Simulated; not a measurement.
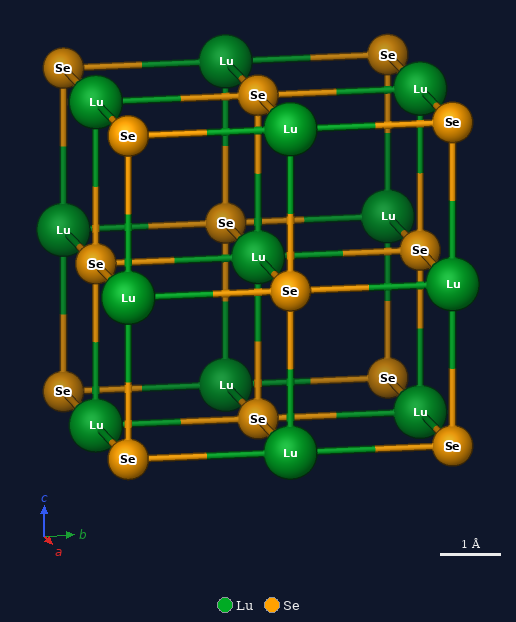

The input geometry (ball-and-stick view of the cell 4 times as large as that of the calculation, set on its symmetry axes, seen slightly off an axis). Near neighbours in the crystal (not all of them lie inside the picture): Lu has 6 Se at 2.78 Å; Se has 6 Lu at 2.78 Å.

# Single-point calculation of LuSe

The run: single-point calculation of LuSe (Fm-3m, 2 atoms in the cell). Method and program: DFT PBEsol, scalar-relativistic, plane waves, PAW, no spin polarisation.

The structure was built on a prototype by a generator; it need not be a known phase.

### Output
```
Engine: dft, aarch64-unknown-linux-gnu
Pseudopotentials: kind: paw
Pseudopotential: Lu, paw, valence charge 25, recommended cutoff 420 eV (normal), Lu.paw
Pseudopotential: Se, paw, valence charge 16, recommended cutoff 420 eV (normal), Se.paw
Functional definition: PBEsol
  exchange = pbesol_x
  correlation = pbesol_c
Crystal: 2 atoms, lattice volume = 42.774 Å³
Basis set: ecut = 420 eV, 869 PW (Γ), exchange–correlation on 54×54×54 points (8 copies of the dense FFT grid, shifted against one another)
Bands: 25, of which v1, the nominal top of the filled ones, is band 21 counted from 1 (20 counted from 0)
Symmetry: 48 space group operations
Space group: Fm-3m (ITA 225), of the structure as read, at distance tolerance 3.5e-5 Å
k-points: 145 of 4096
Non-local potential: Lu, projectors of the file, l = 0: 3, l = 1: 2, l = 2: 2, l = 3: 3
Non-local potential: Se, projectors of the file, l = 0: 2, l = 1: 2, l = 2: 3, l = 3: 1
PAW form: soft (Blöchl's): semilocal exchange-correlation on the pseudo side does not see the compensation charge
PAW frozen core: Lu, regenerated for the run's functional, and the local potential with it (the file was generated under x = pbe(κ = 0.804, μ = 0.2195149727645171), c = pbe(β = 0.06672455060314922))
PAW frozen core: Se, regenerated for the run's functional, and the local potential with it (the file was generated under x = pbe(κ = 0.804, μ = 0.2195149727645171), c = pbe(β = 0.06672455060314922))
PAW one-centre angular grid: Lu, 590 points (default); XC on 64 Gauss nodes
PAW one-centre angular grid: Se, 590 points (default); XC on 64 Gauss nodes
Initial density: superposition of atomic densities (neutral atoms: chi_scale 0, normalization atom), corrected by the library's trained network
Initial wavefunctions: pseudopotential atomic-orbital guess
Functional: x = pbesol(κ = 0.804, μ = 0.12345679012345678), c = pbesol(β = 0.046)
SCF iter   1: F=—  HF=-20038.938200 eV  |F-HF|=—  |Δ(HF+E_count)|=         —  Δρ=2.38e-3  dr2=3.19e-3  ethr=1.77e-3  ⟨swp⟩=5.2  Hψ=17271  notcnv=0
preconditioner: auto → Kerker (q_TF=auto, 2.709 Å⁻¹)  [metal: Δε(μ)=0.014 eV  Ē_g=13.393 eV  σ=0.150 eV  W_gap=0.05  n_scr=14 (ndim 8)  ℏωp=30.6 eV  f_vac=0.000  D(μ)=0.97/eV (n_scr^D=8)]
SCF iter   2: F=—  HF=-20038.934708 eV  |F-HF|=—  |Δ(HF+E_count)|=   3.49e-3  Δρ=1.41e-3  dr2=1.07e-3  ethr=7.77e-6  ⟨swp⟩=3.2  Hψ=9845  notcnv=0
SCF iter   3: F=—  HF=-20038.934612 eV  |F-HF|=—  |Δ(HF+E_count)|=   9.58e-5  Δρ=6.45e-4  dr2=1.86e-4  ethr=2.61e-6  ⟨swp⟩=2.0  Hψ=5243  notcnv=0
SCF iter   4: F=—  HF=-20038.934548 eV  |F-HF|=—  |Δ(HF+E_count)|=   6.39e-5  Δρ=3.28e-4  dr2=5.04e-5  ethr=4.54e-7  ⟨swp⟩=3.2  Hψ=7624  notcnv=0
SCF iter   5: F=—  HF=-20038.934524 eV  |F-HF|=—  |Δ(HF+E_count)|=   2.40e-5  Δρ=1.14e-4  dr2=2.63e-6  ethr=1.23e-7  ⟨swp⟩=3.0  Hψ=7939  notcnv=0
SCF iter   6: F=—  HF=-20038.934526 eV  |F-HF|=—  |Δ(HF+E_count)|=   1.69e-6  Δρ=3.43e-5  dr2=2.03e-7  ethr=6.40e-9  ⟨swp⟩=2.1  Hψ=6825  notcnv=0
SCF iter   7: F=-20038.934526 eV  HF=-20038.934526 eV  |F-HF|=4.87e-10  |Δ(HF+E_count)|=   1.52e-7  Δρ=5.78e-6  dr2=1.14e-8  ethr=2.44e-10  ⟨swp⟩=14.8  Hψ=43080  notcnv=0
SCF 1 converged in 7 iterations: F = -20038.934526 eV  dr2 = 1.14e-8
  greatest PAW one-centre occupation: 1.000 electrons in one spin orbital (limit 2), on the Se atom at site 1 (counted from 0), in its partial waves of l = 2
```

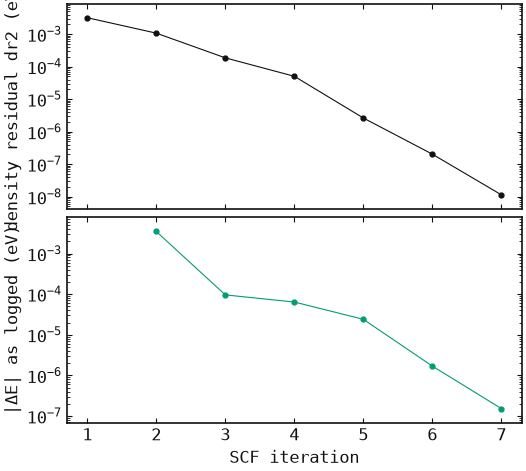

Convergence of the self-consistent field: density residual dr2 and size of the energy change against the SCF iteration. The residual falls at every step.

```
SCF converged after 7 iterations
Free energy (F): -20038.934526 eV
Harris-Foulkes:  -20038.934526 eV  (|F-HF|=4.87e-10)
Internal energy: -20038.923638 eV  (E = F + TS)
E sigma→0 (E₀):  -20038.929082 eV
Entropy (-TS):   -0.010888 eV (-5.444 meV/atom)
Fermi energy:    16.306258 eV
--- Per-component energies (eV) ---
  E_band       = -255.719138
  E_kinetic    = 543.442375
  E_local      = -8520.380855  (includes V_loc(G=0)·N_el)
  E_nonlocal   = -11.580679
  E_hartree    = 3762.334140
  E_xc         = -322.907522
  E_vxc        = -359.778512  (∫ρ·V_xc dr)
  E_paw        = -9122.878680  (= ΣΔE_a)
  E_vpaw       = 567.904104  (= ΣTr[D̂ρ^β])
  E_aug_tail   = -0.000568  (compensation charges beyond the density's cutoff)
  E_ewald      = -6369.152467
  E_core_change = 2.200618  (= ΣΔE_core)
  E_smearing   = -0.010888  (= −TS)
  E_closure    = -0.000000  (closes the sum)
  Σ components = -20038.934526   (vs F -20038.934526, Δ=0.00e0)
--- Forces (eV/Å), atoms counted from 1 ---
  atom   1  Lu     0.00000000    -0.00000000    -0.00000000
  atom   2  Se     0.00000000    -0.00000000    -0.00000000
  max |Σ_I F_I| component: 1.66e-28 eV/Å
--- Stress (GPa, compression-positive) ---
        0.007756       0.000000      -0.000000
        0.000000       0.007756       0.000000
       -0.000000       0.000000       0.007756
  P = ⅓ Tr σ = 0.0078 GPa (0.078 kbar)
--- Band table (eV; the first three rows and the last of 145) ---
  k-point 0: bands = ["-40.9525", "-33.0697", "-33.0697", "-33.0558", "-33.0558", "-33.0558", "-11.6397", "-11.6397", "-11.6397", "0.3716", "10.1010", "10.1010", "10.1010", "10.2442", "10.2877", "10.2877", "10.2877", "13.3929", "13.3929", "13.3929", "16.0532", "16.0532", "16.0532", "16.6376", "16.9872"]
  k-point 1: bands = ["-40.9523", "-33.0697", "-33.0697", "-33.0558", "-33.0558", "-33.0558", "-11.6479", "-11.6403", "-11.6403", "0.4147", "10.0926", "10.1037", "10.1037", "10.2451", "10.2859", "10.2859", "10.2877", "13.0195", "13.2325", "13.2325", "16.1188", "16.1466", "16.1466", "16.9902", "17.2025"]
  k-point 2: bands = ["-40.9517", "-33.0697", "-33.0697", "-33.0558", "-33.0558", "-33.0558", "-11.6710", "-11.6418", "-11.6418", "0.5399", "10.0632", "10.1120", "10.1120", "10.2478", "10.2811", "10.2811", "10.2880", "12.2422", "12.8549", "12.8549", "16.1771", "16.3828", "16.3828", "17.7840", "17.7840"]
  k-point 144: bands = ["-40.9455", "-33.0697", "-33.0691", "-33.0556", "-33.0556", "-33.0552", "-11.7519", "-11.7519", "-11.7116", "1.5191", "10.0226", "10.1648", "10.1648", "10.2555", "10.2555", "10.2694", "10.2865", "10.7447", "10.7447", "10.7996", "17.3063", "17.3063", "18.0330", "19.9028", "20.1518"]
```

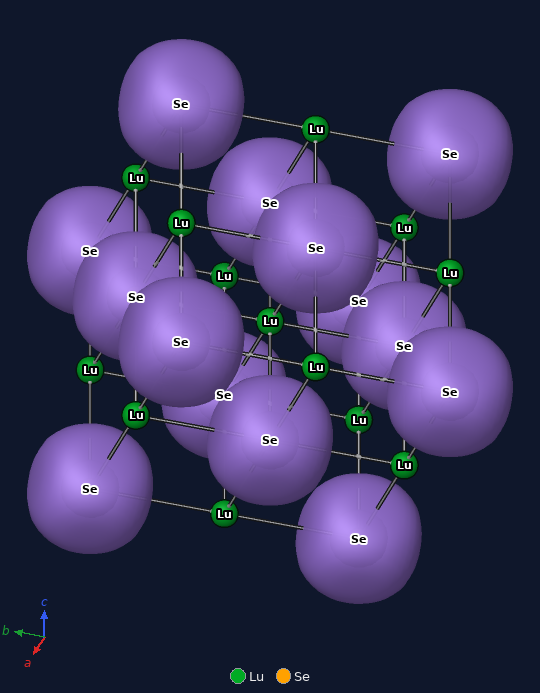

Isosurface of the electron localisation function at 0.65 (purple), seen at an oblique angle. Core shells and regions of very low density are left out. Sticks mark near contacts. The outline is the cell set on symmetry axes. Along the contacts the grid gives the following. Lu–Se (2.78 Å): the ELF is about 0.25 at the midpoint (a polar contact without a shared pair, in a metal). The fields are those of the smooth PAW valence density.

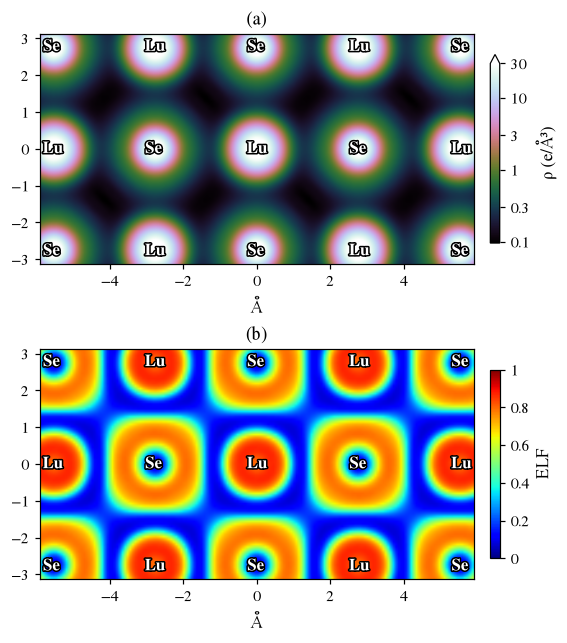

(a) valence electron density; (b) ELF on the (001) plane of the conventional cell. Atoms in the plane: Lu and Se. Lu–Se (2.78 Å): ρ at the midpoint is about 0.28 e/Å³; the ELF is about 0.25 at the midpoint; no shared pair; the contact is polar. Away from the nuclei the density in this plane falls to 0.1 e/Å³ at its lowest. The strong features right at Lu lie inside the PAW spheres (semicore, d or f shells) and say nothing about bonding.

This output came from the following input.

### Input file
```yaml
crystal:
  lattice:
    - [0.0, 2.7757765395, 2.7757765395]
    - [2.7757765395, 0.0, 2.7757765395]
    - [2.7757765395, 2.7757765395, 0.0]
  atoms:
    - { symbol: Lu, position: [0.5, 0.5, 0.5] }
    - { symbol: Se, position: [0.0, 0.0, 0.0] }
basis:
  ecutwfc: 420
kpoints:
  mp_grid: { grid: [16, 16, 16] }
hamiltonian:
  xc: pbesol
scf:
  occupations: { method: gaussian, width: 0.15 }
output:
  forces: true
  stress: true
  eigenvalues: true
  write_density: true
  write_potential: true
  elf: true
  volumetric_format: npy
```

Launched with:
```bash
dft run input.yaml --threads 2 --pin off --max-ram 5120MiB --backend cpu --events-out ev --progress --plain --runs-dir out
```

### Results in brief

```json
{"quantity": "outcome", "value": "converged"}
{"quantity": "space group (tolerance 0.01 Å)", "value": "Fm-3m (225)"}
{"quantity": "electrons treated", "value": "41"}
{"quantity": "free energy", "value": "−20038.9345 eV"}
{"quantity": "Fermi energy", "value": "16.306 eV"}
{"quantity": "gap on the k-point mesh", "value": "none (metallic)"}
{"quantity": "pressure", "value": "0.01 GPa"}
{"quantity": "largest force (length of the vector)", "value": "under 0.001 eV/Å"}
{"quantity": "hardware", "value": "2 threads of Arm Neoverse V1, 24 GiB of memory available, shared host"}
{"quantity": "wall time", "value": "7.5 s (CPU time 15 s)"}
{"quantity": "peak memory", "value": "0.42 GiB"}
```
